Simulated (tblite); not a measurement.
# Geometry relaxation, with input and output: Si₂NH₆Cl

System: Si₂NH₆Cl, SMILES N[SiH2][SiH2]Cl.
Method: GFN2-xTB geometry optimisation, gas phase (tblite 0.8.0).

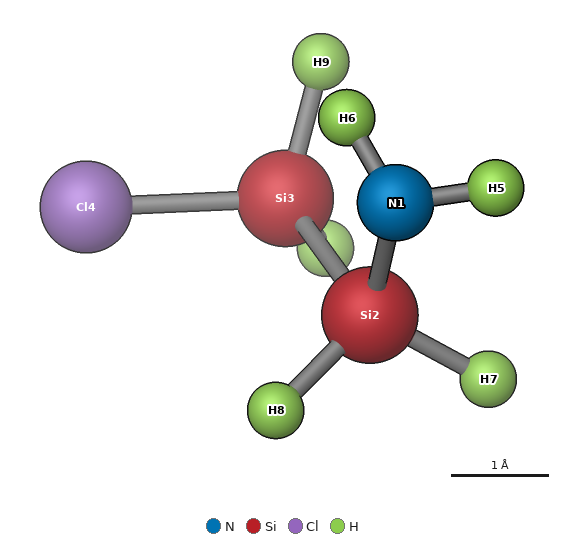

The input geometry (ball-and-stick view, seen at a tilt; atoms are numbered from 1 in the order of the input). Bond lengths as drawn: Cl–Si 2.09 Å, H–N 1.05 Å, H–Si 1.45 to 1.48 Å, N–Si 1.80 Å and Si–Si 2.26 Å.

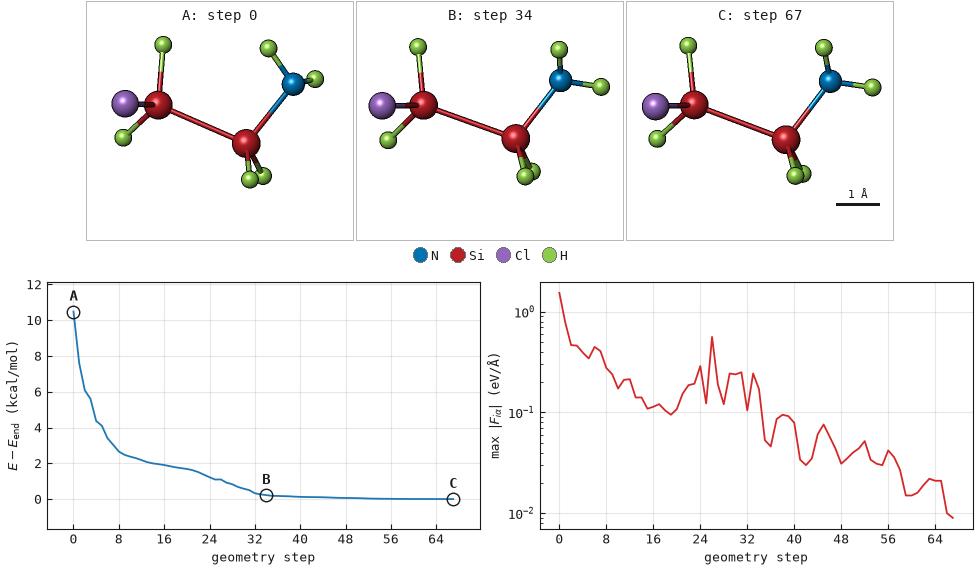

Frames of the relaxation (ball-and-stick view, seen at a tilt) above the curves, on which the letters mark them (steps are counted from 0).

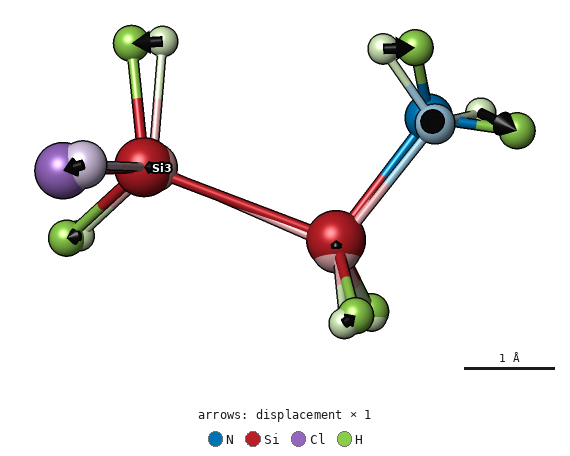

Start (faint) and end (solid) with the displacements as black arrows, at true length (ball-and-stick view, seen at a tilt). The two geometries are laid on each other by the best rigid fit. The energy falls by 10.5 kcal/mol in 67 geometry steps. Largest force component: 1.5 eV/Å at the start, 0.009 eV/Å at the end. The largest move after the best rigid fit is that of H5, 0.61 Å. By element the largest moves are H 0.61 Å, N 0.40 Å, Cl 0.25 Å, Si 0.10 Å. Among the contacts that change: N1–Si2 1.797 → 1.724 Å, Si3–Cl4 2.091 → 2.034 Å, Si2–Si3 2.262 → 2.308 Å, N1–H5 1.052 → 1.007 Å. Among the angles that change: Si2–N1–H5 104.9° → 119.0°, Si2–N1–H6 108.2° → 119.7°, Cl4–Si3–H10 112.8° → 104.9°. (Atoms are counted from 1 in the order of the input.)

These pictures come from the run below.

### Input file
```
{"job": {"kind": "relax", "xc": "GFN2-xTB", "basis": "xTB"}, "charge": 0, "multiplicity": 1}
N     -1.692800    -0.266300     0.645600
Si    -0.549100     0.773300    -0.270600
Si     1.419800    -0.339900    -0.257700
Cl     2.423800     0.335600     1.447400
H     -2.318700    -0.691300    -0.085700
H     -1.139500    -1.000800     1.144200
H     -1.036000     1.036700    -1.608800
H     -0.437900     2.042000     0.483200
H      1.172300    -1.781200    -0.038400
H      2.167200    -0.103400    -1.481700
```

The first line tells a small driver script what to run in tblite; the rest is the geometry in Å.

Run as:
```bash
OMP_NUM_THREADS=1 python <driver script> task.json out
```

### What the program printed
```
step      E/eV     max force
  0    -381.65774    1.721
  1    -381.78224    1.004
  2    -381.84881    0.619
  3    -381.86930    0.606
  4    -381.92284    0.467
  5    -381.93437    0.395
  6    -381.96468    0.499
  7    -381.98058    0.435
  8    -381.99698    0.357
  9    -382.00492    0.269
 10    -382.00935    0.212
 11    -382.01292    0.272
 12    -382.01772    0.267
 13    -382.02270    0.186
 14    -382.02572    0.148
 15    -382.02752    0.122
 16    -382.02969    0.143
 17    -382.03249    0.168
 18    -382.03518    0.144
 19    -382.03727    0.132
 20    -382.03918    0.120
 21    -382.04212    0.217
 22    -382.04670    0.288
 23    -382.05304    0.268
 24    -382.05924    0.363
 25    -382.06487    0.178
 26    -382.06463    0.603
 27    -382.07242    0.198
 28    -382.07618    0.193
 29    -382.08268    0.252
 30    -382.08700    0.271
 31    -382.09040    0.300
 32    -382.09810    0.123
 33    -382.10082    0.275
 34    -382.10257    0.206
 35    -382.10432    0.055
 36    -382.10459    0.051
 37    -382.10510    0.087
 38    -382.10548    0.095
 39    -382.10628    0.093
 40    -382.10688    0.079
 41    -382.10727    0.042
 42    -382.10743    0.034
 43    -382.10757    0.041
 44    -382.10783    0.064
 45    -382.10829    0.082
 46    -382.10886    0.071
 47    -382.10931    0.045
 48    -382.10954    0.035
 49    -382.10968    0.038
 50    -382.10991    0.050
 51    -382.11034    0.060
 52    -382.11085    0.055
 53    -382.11119    0.041
 54    -382.11137    0.032
 55    -382.11149    0.035
 56    -382.11163    0.043
 57    -382.11179    0.037
 58    -382.11192    0.030
 59    -382.11198    0.017
 60    -382.11200    0.017
 61    -382.11203    0.016
 62    -382.11206    0.020
 63    -382.11211    0.024
 64    -382.11216    0.022
 65    -382.11221    0.026
 66    -382.11224    0.011
 67    -382.11225    0.010
```

### Trajectory as extended XYZ (Å, eV, eV/Å), 21 of the 68 frames kept, from step=0 to step=67
```
10
Properties=species:S:1:pos:R:3:forces:R:3 step=0 energy=-381.65774
N    -1.6928   -0.2663    0.6456    0.6670  -0.3760  -1.5410
Si   -0.5491    0.7733   -0.2706   -0.7700   0.0790   1.2060
Si    1.4198   -0.3399   -0.2577    0.4740  -0.0390   0.6630
Cl    2.4238    0.3356    1.4474   -0.1680  -0.3580  -0.7360
H    -2.3187   -0.6913   -0.0857    0.6800   0.1650   1.4620
H    -1.1395   -1.0008    1.1442   -1.1110   0.6540  -0.5890
H    -1.0360    1.0367   -1.6088   -0.2390   0.0600  -0.2440
H    -0.4379    2.0420    0.4832   -0.2010  -0.1690  -0.1720
H     1.1723   -1.7812   -0.0384    0.3180   0.1320  -0.0880
H     2.1672   -0.1034   -1.4817    0.3510  -0.1480   0.0400
10
Properties=species:S:1:pos:R:3:forces:R:3 step=3 energy=-381.86930
N    -1.6573   -0.2678    0.5883   -0.0450   0.0740  -0.0650
Si   -0.5683    0.7814   -0.2375    0.4030   0.2260  -0.3920
Si    1.4348   -0.3349   -0.2333   -0.1070   0.0980  -0.1410
Cl    2.4215    0.3164    1.4117    0.2190  -0.1170  -0.1020
H    -2.3115   -0.6993   -0.0330   -0.4610  -0.2460   0.0380
H    -1.1912   -0.9806    1.1255   -0.1950  -0.1220   0.1990
H    -1.0463    1.0377   -1.6085   -0.0700  -0.0060   0.1860
H    -0.4524    2.0415    0.4802   -0.2080   0.2080   0.1150
H     1.1932   -1.7757   -0.0433    0.2670   0.0350  -0.0500
H     2.1864   -0.1141   -1.4727    0.1960  -0.1470   0.2140
10
Properties=species:S:1:pos:R:3:forces:R:3 step=7 energy=-381.98058
N    -1.6486   -0.2892    0.5087    0.0480   0.0000   0.0260
Si   -0.5465    0.8135   -0.2529   -0.4070  -0.0550   0.1430
Si    1.4377   -0.3264   -0.2556    0.2340   0.1480   0.2810
Cl    2.5041    0.2772    1.3784    0.0470  -0.0630  -0.1410
H    -2.4106   -0.7242    0.0212   -0.1180   0.1790  -0.1270
H    -1.2777   -0.9609    1.1624    0.0150   0.0950   0.0900
H    -1.0839    1.0503   -1.5964    0.0110   0.0530   0.0270
H    -0.5234    2.0905    0.5021   -0.0710  -0.2250  -0.1300
H     1.2820   -1.7663   -0.0628    0.0270  -0.1550  -0.0110
H     2.2757   -0.1599   -1.4277    0.2140   0.0220  -0.1580
10
Properties=species:S:1:pos:R:3:forces:R:3 step=10 energy=-382.00935
N    -1.6562   -0.3174    0.4793   -0.0340   0.0220   0.0400
Si   -0.5768    0.8113   -0.2453    0.1540  -0.1210  -0.0800
Si    1.4610   -0.3152   -0.2533    0.0260   0.0200  -0.0060
Cl    2.5615    0.2581    1.3629    0.0320   0.0070  -0.0500
H    -2.4676   -0.7012    0.0297   -0.0110   0.1070   0.0040
H    -1.3119   -0.9354    1.1940   -0.0950  -0.0170   0.0320
H    -1.1021    1.0652   -1.5945    0.0340   0.0020   0.0790
H    -0.5665    2.0911    0.4999   -0.0450  -0.1730  -0.0660
H     1.3267   -1.7740   -0.0740   -0.0120   0.0880  -0.0150
H     2.3408   -0.1778   -1.4211   -0.0490   0.0640   0.0620
10
Properties=species:S:1:pos:R:3:forces:R:3 step=13 energy=-382.02270
N    -1.6635   -0.3210    0.4793   -0.0050   0.0320  -0.0040
Si   -0.5686    0.7836   -0.2526    0.1160  -0.1050   0.0120
Si    1.4788   -0.3056   -0.2478   -0.0510  -0.1200  -0.1320
Cl    2.5884    0.2536    1.3475    0.1110   0.0770   0.1130
H    -2.4905   -0.6680    0.0295   -0.0030   0.0200   0.0640
H    -1.3409   -0.9288    1.2122   -0.1410  -0.0520  -0.0070
H    -1.1011    1.0712   -1.5813   -0.0060  -0.0410  -0.1200
H    -0.5894    2.0529    0.4843    0.0230   0.0500   0.0760
H     1.3382   -1.7643   -0.0806   -0.0080   0.0550  -0.0050
H     2.3573   -0.1689   -1.4131   -0.0370   0.0830   0.0010
10
Properties=species:S:1:pos:R:3:forces:R:3 step=17 energy=-382.03249
N    -1.6696   -0.3242    0.4759    0.0130  -0.0020  -0.0280
Si   -0.5559    0.7604   -0.2572   -0.0830   0.0940  -0.0030
Si    1.4953   -0.3116   -0.2545    0.0700   0.0940   0.1210
Cl    2.6277    0.2604    1.3465   -0.0600  -0.0090  -0.0960
H    -2.5155   -0.6387    0.0427   -0.0940   0.0320  -0.0400
H    -1.3949   -0.9314    1.2260   -0.0090  -0.0370   0.0510
H    -1.0988    1.0631   -1.5899    0.0740  -0.1020   0.0360
H    -0.6014    2.0325    0.4870    0.0760  -0.0230   0.0090
H     1.3502   -1.7594   -0.0864    0.0180  -0.1050   0.0080
H     2.3717   -0.1465   -1.4126   -0.0040   0.0590  -0.0580
10
Properties=species:S:1:pos:R:3:forces:R:3 step=20 energy=-382.03918
N    -1.6761   -0.3319    0.4720   -0.0370  -0.0730  -0.0520
Si   -0.5556    0.7492   -0.2576    0.0490  -0.0700   0.0760
Si    1.5161   -0.3094   -0.2476   -0.1080  -0.0120  -0.0520
Cl    2.6529    0.2691    1.3376   -0.0210  -0.0020  -0.0300
H    -2.5431   -0.6055    0.0498   -0.0500   0.0580  -0.0290
H    -1.4433   -0.9371    1.2396    0.0460   0.0470  -0.0140
H    -1.0848    1.0389   -1.5977    0.0540  -0.0790   0.0460
H    -0.5960    2.0141    0.4929    0.0580   0.0480   0.0040
H     1.3607   -1.7676   -0.0898    0.0860   0.0810  -0.0150
H     2.3781   -0.1152   -1.4219   -0.0760   0.0020   0.0660
10
Properties=species:S:1:pos:R:3:forces:R:3 step=23 energy=-382.05304
N    -1.6932   -0.3621    0.4498   -0.0840  -0.1590  -0.0750
Si   -0.5501    0.7223   -0.2350    0.0050  -0.0560   0.0900
Si    1.5230   -0.3035   -0.2401   -0.1220  -0.1620  -0.1750
Cl    2.6763    0.2847    1.3095    0.0940   0.0510   0.1530
H    -2.6027   -0.5362    0.0508    0.1930   0.0610   0.1690
H    -1.5072   -0.9386    1.2561   -0.0770   0.1310  -0.1670
H    -1.0381    0.9658   -1.5952   -0.0120   0.0280   0.0080
H    -0.5581    1.9972    0.5047   -0.0130   0.0310  -0.0390
H     1.4000   -1.7679   -0.0976    0.1070   0.1210  -0.0340
H     2.3590   -0.0570   -1.4254   -0.0930  -0.0470   0.0690
10
Properties=species:S:1:pos:R:3:forces:R:3 step=27 energy=-382.07242
N    -1.7116   -0.4171    0.4000    0.0530  -0.1890  -0.0280
Si   -0.5547    0.6955   -0.2071    0.0160   0.0530  -0.0920
Si    1.5274   -0.3065   -0.2460    0.0660   0.0720   0.1550
Cl    2.7318    0.2898    1.2886   -0.0770   0.0050   0.0170
H    -2.6633   -0.4643    0.0802    0.0460   0.1090   0.0400
H    -1.5928   -0.9118    1.2670   -0.0040   0.0470   0.0120
H    -1.0111    0.9171   -1.5839   -0.0250   0.0750   0.0250
H    -0.5542    1.9877    0.5080   -0.0370  -0.0250  -0.0300
H     1.4740   -1.7593   -0.1154    0.0330  -0.1480  -0.0080
H     2.3634   -0.0263   -1.4140   -0.0720   0.0010  -0.0920
10
Properties=species:S:1:pos:R:3:forces:R:3 step=30 energy=-382.08700
N    -1.7166   -0.4655    0.3720    0.2390  -0.0210  -0.1250
Si   -0.5577    0.6710   -0.2041    0.1120  -0.0700  -0.0150
Si    1.5439   -0.3039   -0.2301   -0.0160  -0.1120  -0.0400
Cl    2.7574    0.2954    1.2858   -0.0500   0.0290   0.0680
H    -2.6791   -0.4020    0.1006   -0.1480   0.0810  -0.0330
H    -1.6393   -0.8893    1.2774    0.0550  -0.0370   0.1500
H    -1.0038    0.9121   -1.5747   -0.0530   0.0520  -0.0820
H    -0.5664    1.9645    0.4979   -0.0420   0.0520   0.0500
H     1.5145   -1.7688   -0.1271    0.0290   0.0240   0.0090
H     2.3560   -0.0089   -1.4201   -0.1260   0.0010   0.0170
10
Properties=species:S:1:pos:R:3:forces:R:3 step=34 energy=-382.10257
N    -1.6806   -0.4984    0.3499    0.1700   0.0680  -0.0950
Si   -0.5437    0.6708   -0.2148   -0.0420   0.0640  -0.0140
Si    1.5367   -0.3232   -0.2181   -0.0360  -0.0170  -0.0110
Cl    2.7157    0.3046    1.3136   -0.0250  -0.0020  -0.0030
H    -2.6476   -0.3798    0.1077   -0.1400   0.0140   0.0200
H    -1.6041   -0.8782    1.2775    0.0240  -0.0330   0.0700
H    -1.0159    0.9402   -1.5779    0.0150   0.0020   0.0130
H    -0.5733    1.9699    0.4941   -0.0190  -0.0690  -0.0020
H     1.5225   -1.7834   -0.1242    0.0280  -0.0490   0.0420
H     2.2993   -0.0178   -1.4302    0.0260   0.0230  -0.0190
10
Properties=species:S:1:pos:R:3:forces:R:3 step=37 energy=-382.10510
N    -1.6628   -0.4993    0.3416   -0.0860  -0.0040   0.0140
Si   -0.5446    0.6856   -0.2215    0.0090  -0.0140  -0.0180
Si    1.5261   -0.3299   -0.2189    0.0230  -0.0120  -0.0340
Cl    2.6956    0.3017    1.3212   -0.0240  -0.0040  -0.0210
H    -2.6389   -0.3892    0.1139    0.0320   0.0060   0.0400
H    -1.5779   -0.8748    1.2732    0.0300   0.0010  -0.0320
H    -1.0243    0.9571   -1.5788    0.0100   0.0130  -0.0300
H    -0.5813    1.9746    0.4953   -0.0080   0.0000   0.0260
H     1.5233   -1.7921   -0.1160    0.0030   0.0010   0.0330
H     2.2936   -0.0291   -1.4324    0.0110   0.0140   0.0210
10
Properties=species:S:1:pos:R:3:forces:R:3 step=40 energy=-382.10688
N    -1.6655   -0.4991    0.3374   -0.0190  -0.0050  -0.0080
Si   -0.5459    0.6829   -0.2288   -0.0010  -0.0110  -0.0110
Si    1.5219   -0.3367   -0.2276    0.0790   0.0000   0.0080
Cl    2.6849    0.3016    1.3180   -0.0300   0.0000  -0.0260
H    -2.6433   -0.3799    0.1293   -0.0250   0.0110   0.0240
H    -1.5637   -0.8735    1.2667    0.0110  -0.0310   0.0070
H    -1.0195    0.9651   -1.5850   -0.0060   0.0100  -0.0430
H    -0.5876    1.9634    0.5006    0.0080   0.0240   0.0240
H     1.5280   -1.7982   -0.1005   -0.0010   0.0290  -0.0140
H     2.2996   -0.0210   -1.4328   -0.0160  -0.0290   0.0370
10
Properties=species:S:1:pos:R:3:forces:R:3 step=44 energy=-382.10783
N    -1.6692   -0.5002    0.3348   -0.0120   0.0110   0.0030
Si   -0.5470    0.6805   -0.2341   -0.0030   0.0050  -0.0050
Si    1.5266   -0.3380   -0.2284   -0.0610   0.0200  -0.0010
Cl    2.6793    0.3035    1.3154    0.0200   0.0280   0.0390
H    -2.6499   -0.3726    0.1421    0.0110   0.0120   0.0200
H    -1.5582   -0.8780    1.2627    0.0080  -0.0200  -0.0240
H    -1.0180    0.9697   -1.5931    0.0080  -0.0050   0.0180
H    -0.5890    1.9598    0.5053    0.0120  -0.0250  -0.0180
H     1.5311   -1.7971   -0.0975    0.0000  -0.0090  -0.0150
H     2.3032   -0.0230   -1.4298    0.0180  -0.0180  -0.0170
10
Properties=species:S:1:pos:R:3:forces:R:3 step=47 energy=-382.10931
N    -1.6735   -0.4988    0.3298   -0.0310   0.0040   0.0050
Si   -0.5518    0.6794   -0.2444    0.0110   0.0060   0.0110
Si    1.5212   -0.3350   -0.2258   -0.0140   0.0020  -0.0340
Cl    2.6634    0.3174    1.3222    0.0080   0.0180   0.0200
H    -2.6591   -0.3563    0.1723    0.0350   0.0100   0.0100
H    -1.5373   -0.8976    1.2458    0.0000  -0.0150  -0.0360
H    -1.0122    0.9770   -1.6057   -0.0070  -0.0090   0.0440
H    -0.5813    1.9494    0.5095   -0.0070   0.0060  -0.0290
H     1.5335   -1.7935   -0.0989   -0.0110  -0.0320   0.0150
H     2.3059   -0.0375   -1.4272    0.0130   0.0100  -0.0060
10
Properties=species:S:1:pos:R:3:forces:R:3 step=50 energy=-382.10991
N    -1.6751   -0.4971    0.3270    0.0280  -0.0040  -0.0120
Si   -0.5519    0.6788   -0.2473    0.0090  -0.0080   0.0200
Si    1.5182   -0.3367   -0.2293    0.0400  -0.0220   0.0210
Cl    2.6539    0.3250    1.3257   -0.0180  -0.0050  -0.0270
H    -2.6603   -0.3468    0.1867   -0.0340   0.0220  -0.0070
H    -1.5272   -0.9081    1.2346    0.0020  -0.0350   0.0050
H    -1.0095    0.9790   -1.6065   -0.0250   0.0000   0.0060
H    -0.5787    1.9451    0.5085   -0.0070   0.0400  -0.0120
H     1.5325   -1.7967   -0.0940   -0.0070   0.0120   0.0040
H     2.3070   -0.0379   -1.4279    0.0110   0.0000   0.0020
10
Properties=species:S:1:pos:R:3:forces:R:3 step=54 energy=-382.11137
N    -1.6780   -0.4941    0.3208    0.0150  -0.0080   0.0120
Si   -0.5491    0.6795   -0.2470   -0.0110   0.0060  -0.0090
Si    1.5219   -0.3397   -0.2304   -0.0310   0.0070   0.0050
Cl    2.6344    0.3428    1.3301    0.0130  -0.0170  -0.0130
H    -2.6658   -0.3234    0.2192    0.0170   0.0210  -0.0110
H    -1.5079   -0.9481    1.2040   -0.0040  -0.0230   0.0020
H    -1.0166    0.9834   -1.6018   -0.0120   0.0000  -0.0170
H    -0.5748    1.9539    0.4982    0.0020   0.0020   0.0030
H     1.5261   -1.7991   -0.0894    0.0080   0.0100   0.0150
H     2.3187   -0.0506   -1.4262    0.0030   0.0030   0.0120
10
Properties=species:S:1:pos:R:3:forces:R:3 step=57 energy=-382.11179
N    -1.6749   -0.4938    0.3230   -0.0220   0.0010  -0.0060
Si   -0.5506    0.6825   -0.2476   -0.0100   0.0160  -0.0100
Si    1.5187   -0.3386   -0.2296    0.0000   0.0140  -0.0270
Cl    2.6358    0.3398    1.3275    0.0180  -0.0030   0.0110
H    -2.6626   -0.3213    0.2182    0.0360   0.0010   0.0080
H    -1.5063   -0.9568    1.2020   -0.0030  -0.0020  -0.0110
H    -1.0230    0.9852   -1.6025   -0.0010  -0.0070   0.0070
H    -0.5761    1.9588    0.4964    0.0020  -0.0130  -0.0040
H     1.5252   -1.7968   -0.0869   -0.0040  -0.0110   0.0160
H     2.3228   -0.0543   -1.4229   -0.0160   0.0050   0.0150
10
Properties=species:S:1:pos:R:3:forces:R:3 step=60 energy=-382.11200
N    -1.6756   -0.4943    0.3207   -0.0090   0.0020  -0.0020
Si   -0.5515    0.6819   -0.2503    0.0020  -0.0010   0.0010
Si    1.5173   -0.3390   -0.2312    0.0070   0.0000   0.0140
Cl    2.6328    0.3433    1.3273    0.0100  -0.0070   0.0000
H    -2.6617   -0.3090    0.2297    0.0010  -0.0050   0.0030
H    -1.5033   -0.9692    1.1928    0.0060   0.0060  -0.0150
H    -1.0238    0.9852   -1.6043   -0.0060  -0.0040  -0.0030
H    -0.5745    1.9564    0.4950   -0.0010   0.0010   0.0020
H     1.5254   -1.7974   -0.0812   -0.0030   0.0070   0.0050
H     2.3237   -0.0532   -1.4209   -0.0060   0.0010  -0.0050
10
Properties=species:S:1:pos:R:3:forces:R:3 step=64 energy=-382.11216
N    -1.6768   -0.4928    0.3165    0.0170   0.0000  -0.0070
Si   -0.5522    0.6833   -0.2536    0.0010  -0.0010  -0.0030
Si    1.5172   -0.3378   -0.2285   -0.0070   0.0050  -0.0060
Cl    2.6327    0.3439    1.3290    0.0130   0.0000   0.0060
H    -2.6627   -0.3029    0.2421   -0.0210   0.0040  -0.0060
H    -1.4941   -0.9795    1.1793    0.0060  -0.0080   0.0080
H    -1.0278    0.9863   -1.6071    0.0040   0.0000   0.0060
H    -0.5738    1.9562    0.4947   -0.0030   0.0010  -0.0030
H     1.5235   -1.7954   -0.0750   -0.0050  -0.0050   0.0050
H     2.3229   -0.0566   -1.4199   -0.0060   0.0020   0.0000
10
Properties=species:S:1:pos:R:3:forces:R:3 step=67 energy=-382.11225
N    -1.6756   -0.4927    0.3165   -0.0020  -0.0010  -0.0050
Si   -0.5518    0.6843   -0.2525   -0.0020   0.0010   0.0020
Si    1.5175   -0.3365   -0.2267    0.0030   0.0000  -0.0010
Cl    2.6411    0.3391    1.3287    0.0020   0.0010  -0.0030
H    -2.6622   -0.3060    0.2351    0.0020  -0.0030   0.0030
H    -1.4955   -0.9769    1.1812   -0.0010  -0.0040   0.0050
H    -1.0305    0.9838   -1.6054    0.0090   0.0040  -0.0010
H    -0.5753    1.9582    0.4940   -0.0020   0.0020  -0.0020
H     1.5216   -1.7943   -0.0729   -0.0040   0.0000   0.0010
H     2.3195   -0.0544   -1.4205   -0.0040  -0.0010   0.0020
```

### Summary

```json
{"quantity": "outcome", "value": "converged"}
{"quantity": "total energy", "value": "−382.1122 eV"}
{"quantity": "hardware", "value": "1 CPU thread, shared host"}
{"quantity": "wall time", "value": "0.57 s"}
{"quantity": "peak memory", "value": "0.18 GiB"}
```

Hardware: one thread of Arm Neoverse N1. The machine was shared with other jobs.
